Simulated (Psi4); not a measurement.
Field calculation, with input and output: CH3OSi

CH3OSi, multiplicity 2, set up with SCS-MP2/cc-pV(T+d)Z, UHF, in an applied electric field (Psi4 1.11).

The geometry comes from this level: GFN2-xTB.

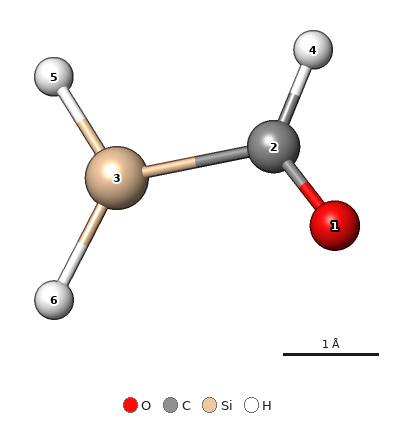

**Figure 1.** The input geometry (ball-and-stick view, seen at a tilt; atoms are numbered from 1 in the order of the input). Bond lengths as drawn: C–H 1.11 Å, C–O 1.23 Å, C–Si 1.85 Å and H–Si 1.45 Å.

### Input (job.py)
```python
import psi4

psi4.set_memory(1600000000)
psi4.set_num_threads(1)
psi4.core.set_output_file('output.dat', False)

mol = psi4.geometry("""
0 2
O
C 1 1.22987
Si 2 1.846065 1 124.06302
H 2 1.109664 1 119.28339 3 -179.94936
H 3 1.452069 2 118.85101 4 -0.02165
H 3 1.448008 5 118.5852 2 -179.86538
symmetry c1
no_reorient
no_com
""")

options = {'reference': 'uhf', 'scf_type': 'pk', 'freeze_core': True, 'mp2_type': 'df', 'perturb_h': True, 'perturb_with': 'dipole', 'perturb_dipole': [0.001, 0.0, 0.0], 'num_frozen_uocc': 2}
psi4.set_options(options)

e = psi4.energy('scs-mp2/cc-pV(T+d)Z')
print('E =', round(e, 9))
for k, v in sorted(psi4.core.scalar_variables().items()):
    print(f'{k:45s} {v:18.10f}')
```

Run on 1 thread of Intel Xeon @ 2.90GHz (Ice Lake), 64 GiB of memory available, shared host.

Launch command:
```bash
python job.py
```

### The program's output
```
=> Loading Basis Set <=

    Name: CC-PV(T+D)Z
    Role: ORBITAL
    Keyword: BASIS

         ---------------------------------------------------------
                                   SCF
                              UHF Reference
                        1 Threads,   1525 MiB Core
         ---------------------------------------------------------

  ==> Geometry <==

    Molecular point group: c1
    Full point group: C1

    Geometry (in Angstrom), charge = 0, multiplicity = 2:

       Center              X                  Y                   Z               Mass
    ------------   -----------------  -----------------  -----------------  -----------------
         O            0.000066075040     0.781409191119    -1.446256390130    15.994914619570
         C            0.000066075040     0.781409191119    -0.216386390130    12.000000000000
         SI           0.000066075040    -0.747911689153     0.817602792302    27.976926534650
         H           -0.000789354253     1.749270079329     0.326383139423     1.007825032230
         H           -0.000550364404    -0.616003894254     2.263667913383     1.007825032230
         H           -0.002329908032    -2.077093909203     0.243149962877     1.007825032230

  Running in c1 symmetry.

  Rotational constants: A =      1.72499  B =      0.18976  C =      0.17096 [cm^-1]
  Rotational constants: A =  51713.78784  B =   5688.90791  C =   5125.10797 [MHz]
  Nuclear repulsion =   89.590700480802028

  Charge       = 0
  Multiplicity = 2
  Electrons    = 31
  Nalpha       = 16
  Nbeta        = 15

  ==> Algorithm <==

  SCF Algorithm Type is PK.
  DIIS enabled.
  MOM disabled.
  Fractional occupation disabled.
  Guess Type is SAD.
  Energy threshold   = 1.00e-08
  Density threshold  = 1.00e-08
  Integral threshold = 1.00e-12

  ==> Primary Basis <==

  Basis Set: CC-PV(T+D)Z
    Blend: CC-PV(T+D)Z
    Number of shells: 51
    Number of basis functions: 141
    Number of Cartesian functions: 160
    Spherical Harmonics?: true
    Max angular momentum: 3

  ==> Integral Setup <==

  Using in-core PK algorithm.
   Calculation information:
      Number of atoms:                   6
      Number of AO shells:              51
      Number of primitives:            137
      Number of atomic orbitals:       160
      Number of basis functions:       141

      Integral cutoff                 1.00e-12
      Number of threads:                 1

  Performing in-core PK
  Using 100230132 doubles for integral storage.
  We computed 830019 shell quartets total.
  Whereas there are 879801 unique shell quartets.

  ==> DiskJK: Disk-Based J/K Matrices <==

    J tasked:                  Yes
    K tasked:                  Yes
    wK tasked:                  No
    Memory [MiB]:             1144
    Schwarz Cutoff:          1E-12

  Perturbing V by 0.001000 mu(x).
  Minimum eigenvalue in the overlap matrix is 1.7604755672E-03.
  Reciprocal condition number of the overlap matrix is 3.1798103214E-04.
    Using symmetric orthogonalization.

  ==> Pre-Iterations <==

  SCF Guess: Superposition of Atomic Densities via on-the-fly atomic UHF (no occupation information).

   -------------------------
    Irrep   Nso     Nmo
   -------------------------
     A        141     141
   -------------------------
    Total     141     141
   -------------------------

  ==> Iterations <==

                        Total Energy        Delta E     RMS |[F,P]|

   @UHF iter SAD:  -402.49002411352143   -4.02490e+02   0.00000e+00
   @UHF iter   1:  -403.25546945291813   -7.65445e-01   3.28284e-03 ADIIS/DIIS
   @UHF iter   2:  -403.31553939926567   -6.00699e-02   2.87913e-03 ADIIS/DIIS
   @UHF iter   3:  -403.37781515628217   -6.22758e-02   4.33561e-04 ADIIS/DIIS
   @UHF iter   4:  -403.38427853878358   -6.46338e-03   2.49807e-04 ADIIS/DIIS
   @UHF iter   5:  -403.38712005920877   -2.84152e-03   1.65684e-04 ADIIS/DIIS
   @UHF iter   6:  -403.38916916094001   -2.04910e-03   1.05340e-04 ADIIS/DIIS
   @UHF iter   7:  -403.39011562105861   -9.46460e-04   7.15336e-05 DIIS
   @UHF iter   8:  -403.39061774910607   -5.02128e-04   5.60810e-05 DIIS
   @UHF iter   9:  -403.39117511517765   -5.57366e-04   3.30083e-05 DIIS
   @UHF iter  10:  -403.39136155447250   -1.86439e-04   8.69822e-06 DIIS
   @UHF iter  11:  -403.39136456742119   -3.01295e-06   4.58055e-06 DIIS
   @UHF iter  12:  -403.39136660535371   -2.03793e-06   1.99682e-06 DIIS
   @UHF iter  13:  -403.39136683581671   -2.30463e-07   7.69237e-07 DIIS
   @UHF iter  14:  -403.39136687406460   -3.82479e-08   3.59310e-07 DIIS
   @UHF iter  15:  -403.39136687944483   -5.38023e-09   1.40783e-07 DIIS
   @UHF iter  16:  -403.39136688048308   -1.03825e-09   5.15956e-08 DIIS
   @UHF iter  17:  -403.39136688058989   -1.06809e-10   2.04711e-08 DIIS
   @UHF iter  18:  -403.39136688061461   -2.47269e-11   1.05984e-08 DIIS
   @UHF iter  19:  -403.39136688062291   -8.29914e-12   7.22547e-09 DIIS
  Energy and wave function converged.

  ==> Post-Iterations <==

   @Spin Contamination Metric:   1.560933911E-01
   @S^2 Expected:                7.500000000E-01
   @S^2 Observed:                9.060933911E-01
   @S   Expected:                5.000000000E-01
   @S   Observed:                5.000000000E-01

    Orbital Energies [Eh]
    ---------------------

    Alpha Occupied:

       1A    -68.795360     2A    -20.586876     3A    -11.314307
       4A     -6.148423     5A     -4.262880     6A     -4.251782
       7A     -4.251700     8A     -1.415190     9A     -0.864326
      10A     -0.730486    11A     -0.661350    12A     -0.599747
      13A     -0.599633    14A     -0.519534    15A     -0.418194
      16A     -0.311085

    Alpha Virtual:

      17A      0.109579    18A      0.114846    19A      0.138303
      20A      0.176498    21A      0.193129    22A      0.238919
      23A      0.285896    24A      0.295019    25A      0.329757
      26A      0.344749    27A      0.409093    28A      0.419093
      29A      0.429868    30A      0.432662    31A      0.501609
      32A      0.542734    33A      0.581752    34A      0.630048
      35A      0.649425    36A      0.731720    37A      0.738792
      38A      0.762462    39A      0.773994    40A      0.795003
      41A      0.884178    42A      0.906626    43A      0.938885
      44A      0.978162    45A      1.040369    46A      1.045076
      47A      1.100173    48A      1.107556    49A      1.118764
      50A      1.156675    51A      1.188855    52A      1.208794
      53A      1.269436    54A      1.282425    55A      1.316058
      56A      1.329865    57A      1.407538    58A      1.431167
      59A      1.447530    60A      1.503946    61A      1.504351
      62A      1.570961    63A      1.573059    64A      1.654461
      65A      1.683044    66A      1.780168    67A      1.785368
      68A      1.917598    69A      1.955824    70A      2.103479
      71A      2.217825    72A      2.352907    73A      2.409836
      74A      2.458385    75A      2.549033    76A      2.588391
      77A      2.703308    78A      2.721394    79A      2.837037
      80A      2.894037    81A      3.081860    82A      3.149452
      83A      3.160964    84A      3.255150    85A      3.291437
      86A      3.335106    87A      3.376630    88A      3.423300
      89A      3.483948    90A      3.484611    91A      3.511553
      92A      3.557137    93A      3.596886    94A      3.640527
      95A      3.668641    96A      3.671313    97A      3.736769
      98A      3.797247    99A      3.799319   100A      3.809710
     101A      3.835568   102A      3.957388   103A      3.969971
     104A      4.123672   105A      4.165140   106A      4.175072
     107A      4.211664   108A      4.218036   109A      4.242657
     110A      4.260390   111A      4.299671   112A      4.398504
     113A      4.480954   114A      4.683508   115A      4.728087
     116A      4.819735   117A      4.891891   118A      4.918122
     119A      4.942991   120A      4.949265   121A      5.000388
     122A      5.090643   123A      5.238072   124A      5.553946
     125A      5.610217   126A      5.613267   127A      5.735357
     128A      5.760684   129A      5.960870   130A      6.115586
     131A      6.163976   132A      6.517028   133A      6.619793
     134A      6.819760   135A      6.866139   136A      6.957235
     137A      7.273737   138A      7.423185   139A      7.490974
     140A      9.917852   141A     12.889660

    Beta Occupied:

       1A    -68.789572     2A    -20.565794     3A    -11.325869
       4A     -6.140715     5A     -4.247505     6A     -4.246863
       7A     -4.239275     8A     -1.365398     9A     -0.861065
      10A     -0.705596    11A     -0.647965    12A     -0.594262
      13A     -0.523219    14A     -0.487175    15A     -0.406989

    Beta Virtual:

      16A      0.037752    17A      0.135463    18A      0.160575
      19A      0.164564    20A      0.185527    21A      0.194273
      22A      0.260162    23A      0.289278    24A      0.334226
      25A      0.345935    26A      0.407000    27A      0.420281
      28A      0.440177    29A      0.444988    30A      0.447268
      31A      0.474366    32A      0.547027    33A      0.578051
      34A      0.629133    35A      0.646415    36A      0.741279
      37A      0.743159    38A      0.762058    39A      0.779608
      40A      0.824511    41A      0.905509    42A      0.911004
      43A      0.954767    44A      0.986914    45A      1.042304
      46A      1.060845    47A      1.101966    48A      1.120547
      49A      1.146426    50A      1.168450    51A      1.194435
      52A      1.227874    53A      1.277632    54A      1.286648
      55A      1.320111    56A      1.352421    57A      1.411789
      58A      1.442982    59A      1.471201    60A      1.507094
      61A      1.520212    62A      1.578799    63A      1.589094
      64A      1.654994    65A      1.684273    66A      1.781763
      67A      1.790444    68A      1.939401    69A      1.982669
      70A      2.111628    71A      2.235650    72A      2.356258
      73A      2.398360    74A      2.462192    75A      2.569056
      76A      2.587668    77A      2.697959    78A      2.718672
      79A      2.827756    80A      2.892832    81A      3.071507
      82A      3.143901    83A      3.150334    84A      3.248119
      85A      3.288289    86A      3.318989    87A      3.374722
      88A      3.416359    89A      3.475947    90A      3.483620
      91A      3.511336    92A      3.558660    93A      3.592612
      94A      3.638045    95A      3.667596    96A      3.668437
      97A      3.732684    98A      3.796453    99A      3.799600
     100A      3.810087   101A      3.836630   102A      3.959957
     103A      3.970974   104A      4.120270   105A      4.164874
     106A      4.174595   107A      4.210534   108A      4.217839
     109A      4.241824   110A      4.260088   111A      4.300455
     112A      4.396163   113A      4.533500   114A      4.685194
     115A      4.732589   116A      4.823115   117A      4.891983
     118A      4.925004   119A      4.942770   120A      4.956186
     121A      4.996968   122A      5.091769   123A      5.238822
     124A      5.564692   125A      5.637549   126A      5.637782
     127A      5.739350   128A      5.766691   129A      5.979239
     130A      6.126919   131A      6.171500   132A      6.545493
     133A      6.630345   134A      6.868020   135A      6.907382
     136A      6.965373   137A      7.310393   138A      7.430593
     139A      7.506581   140A      9.919835   141A     12.899845

    Final Occupation by Irrep:
              A
    DOCC [    15 ]
    SOCC [     1 ]
    NA   [    16 ]
    NB   [    15 ]

  @UHF Final Energy:  -403.39136688062291

   => Energetics <=

    Nuclear Repulsion Energy =             89.5907004808020275
    One-Electron Energy =                -735.0859969442620923
    Two-Electron Energy =                 242.1039295828371110
    Total Energy =                       -403.3913668806229111

  UHF NO Occupations:
  HONO-2 :   14  A 1.9931057
  HONO-1 :   15  A 1.9293281
  HONO-0 :   16  A 1.0000000
  LUNO+0 :   17  A 0.0706719
  LUNO+1 :   18  A 0.0068943
  LUNO+2 :   19  A 0.0011041
  LUNO+3 :   20  A 0.0007363

Computation Completed

Properties will be evaluated at   0.000000,   0.000000,   0.000000 [a0]

Properties computed using the SCF density matrix

 Multipole Moments:

 ------------------------------------------------------------------------------------
     Multipole            Electronic (a.u.)      Nuclear  (a.u.)        Total (a.u.)
 ------------------------------------------------------------------------------------

 L = 1.  Multiply by 2.5417464519 to convert [e a0] to [Debye]
 Dipole X            :         -0.0337192           -0.0034384           -0.0371576
 Dipole Y            :          0.6398224           -0.8973604           -0.2575380
 Dipole Z            :         -1.6244699            2.6669150            1.0424451
 Magnitude           :                                                    1.0744293

 ------------------------------------------------------------------------------------

	total time  =         14 seconds =       0.23 minutes
 MINTS: Wrapper to libmints.

   Calculation information:
      Number of threads:                 1
      Number of atoms:                   6
      Number of AO shells:              51
      Number of SO shells:              51
      Number of primitives:            137
      Number of atomic orbitals:       160
      Number of basis functions:       141

      Number of irreps:                  1
      Integral cutoff                 1.00e-12
      Number of functions per irrep: [ 141 ]

 OEINTS: Overlap, kinetic, potential, dipole, and quadrupole integrals
         stored in file 35.

      Computing two-electron integrals...done
      Computed 36920099 non-zero two-electron integrals.
        Stored in file 33.

  Module OCC Options:
  ----------------------------------------------------------------------------
  ACTIVE                        => (empty)
  BASIS_RELATIVISTIC            => (empty)
  BENCH                         => (empty)
  CACHELEVEL                    => (empty)
  CCL_ENERGY                    => (empty)
  CC_MAXITER                    => (empty)
  CC_TYPE                       => (empty)
  CEPA_OS_SCALE                 => (empty)
  CEPA_SOS_SCALE                => (empty)
  CEPA_SS_SCALE                 => (empty)
  CEPA_TYPE                     => (empty)
  CI_TYPE                       => (empty)
  CUBEPROP_BASIS_FUNCTIONS      => (empty)
  CUBEPROP_FILEPATH             => (empty)
  CUBEPROP_ISOCONTOUR_THRESHOLD => (empty)
  CUBEPROP_ORBITALS             => (empty)
  CUBEPROP_TASKS                => (empty)
  CUBIC_BASIS_TOLERANCE         => (empty)
  CUBIC_BLOCK_MAX_POINTS        => (empty)
  CUBIC_GRID_OVERAGE            => (empty)
  CUBIC_GRID_SPACING            => (empty)
  CUTOFF                        => (empty)
  DDX                           => (empty)
  DEBUG                         => (empty)
  DERTYPE                       => (empty)
  DF_BASIS_CC                   => (empty)
  DIE_IF_NOT_CONVERGED          => (empty)
  DIIS_MAX_VECS                 => (empty)
  DIIS_MIN_VECS                 => (empty)
  DKH_ORDER                     => (empty)
  DOCC                          => (empty)
  DO_DIIS                       => (empty)
  DO_LEVEL_SHIFT                => (empty)
  DO_SCS                        => (empty)
  DO_SOS                        => (empty)
  E3_SCALE                      => (empty)
  EA_POLES                      => (empty)
  EKT_EA                        => (empty)
  EKT_IP                        => (empty)
  EP_EA_POLES                   => (empty)
  EP_IP_POLES                   => (empty)
  EP_MAXITER                    => (empty)
  EXTERNAL_POTENTIAL_SYMMETRY   => (empty)
  E_CONVERGENCE                 => 1e-06           !
  FREEZE_CORE                   => 1               !
  FREEZE_CORE_POLICY            => (empty)
  FROZEN_DOCC                   => (empty)
  FROZEN_UOCC                   => (empty)
  INTEGRAL_PACKAGE              => (empty)
  IP_POLES                      => (empty)
  LEVEL_SHIFT                   => (empty)
  LITERAL_CFOUR                 => (empty)
  LS_THC_BASIS_TOLERANCE        => (empty)
  LS_THC_DF                     => (empty)
  LS_THC_PRUNING_SCHEME         => (empty)
  LS_THC_RADIAL_POINTS          => (empty)
  LS_THC_SPHERICAL_POINTS       => (empty)
  LS_THC_S_EPSILON              => (empty)
  LS_THC_WEIGHTS_TOLERANCE      => (empty)
  MAT_NUM_COLUMN_PRINT          => (empty)
  MAX_MOGRAD_CONVERGENCE        => (empty)
  MAX_RADIAL_MOMENT             => (empty)
  MBIS_D_CONVERGENCE            => (empty)
  MBIS_MAXITER                  => (empty)
  MBIS_PRUNING_SCHEME           => (empty)
  MBIS_RADIAL_POINTS            => (empty)
  MBIS_SPHERICAL_POINTS         => (empty)
  MOGRAD_DAMPING                => (empty)
  MOLDEN_WITH_VIRTUAL           => (empty)
  MO_MAXITER                    => (empty)
  MO_READ                       => (empty)
  MO_STEP_MAX                   => (empty)
  MO_WRITE                      => (empty)
  MP2_OS_SCALE                  => (empty)
  MP2_SOS_SCALE                 => (empty)
  MP2_SOS_SCALE2                => (empty)
  MP2_SS_SCALE                  => (empty)
  MP2_TYPE                      => DF              !
  MP_TYPE                       => (empty)
  NAT_ORBS                      => (empty)
  NUM_FROZEN_DOCC               => (empty)
  NUM_FROZEN_UOCC               => 2               !
  NUM_GPUS                      => (empty)
  OCC_ORBS_PRINT                => (empty)
  OEPROP                        => (empty)
  OPT_METHOD                    => (empty)
  ORBITAL_OPTIMIZER_PACKAGE     => (empty)
  ORB_OPT                       => FALSE           !
  ORB_RESP_SOLVER               => (empty)
  ORTH_TYPE                     => (empty)
  OS_SCALE                      => (empty)
  PARENT_SYMMETRY               => (empty)
  PCG_BETA_TYPE                 => (empty)
  PCG_CONVERGENCE               => (empty)
  PCG_MAXITER                   => (empty)
  PCM                           => (empty)
  PE                            => (empty)
  PRINT                         => (empty)
  PRINT_NOONS                   => (empty)
  PROPERTIES                    => (empty)
  PROPERTIES_ORIGIN             => (empty)
  PUREAM                        => (empty)
  QC_MODULE                     => (empty)
  RAS1                          => (empty)
  RAS2                          => (empty)
  RAS3                          => (empty)
  RAS4                          => (empty)
  RELATIVISTIC                  => (empty)
  RELAXED                       => (empty)
  REMP_A                        => (empty)
  RESTRICTED_DOCC               => (empty)
  RESTRICTED_UOCC               => (empty)
  RMS_MOGRAD_CONVERGENCE        => (empty)
  R_CONVERGENCE                 => (empty)
  SCF_TYPE                      => PK              !
  SCREENING                     => (empty)
  SCS_TYPE                      => (empty)
  SOCC                          => (empty)
  SOS_TYPE                      => (empty)
  SPIN_SCALE_TYPE               => SCS             !
  SS_SCALE                      => (empty)
  SYMMETRIZE                    => (empty)
  TPDM_ABCD_TYPE                => (empty)
  WFN                           => (empty)
  WFN_TYPE                      => OMP2            !
  WRITER_FILE_LABEL             => (empty)
  ZORA_BASIS_TOLERANCE          => (empty)
  ZORA_NR_DEBUG                 => (empty)
  ZORA_PRUNING_SCHEME           => (empty)
  ZORA_RADIAL_POINTS            => (empty)
  ZORA_SPHERICAL_POINTS         => (empty)

 ==============================================================================
 ==============================================================================
 ==============================================================================

                             MP2

 ==============================================================================
 ==============================================================================
 ==============================================================================

	MO spaces per irreps...

	IRREP   FC   AOCC  BOCC  AVIR    BVIR  FV
	==========================================
	   A     7     9     8   123    124     2
	==========================================
```

### What the run reported

| quantity | value |
| --- | --- |
| outcome | refused by the program |

### What went wrong

Settings chosen away from the usual ones: num_frozen_uocc set to 2. The program refused the input: “RuntimeError: Frozen virtual not implemented in OCC module standard methods”

The Psi4 run behind this (6 atoms in its input) lasted 20 s of wall time on one thread of Intel Xeon Platinum 8375C (Ice Lake). The machine was shared with other jobs.
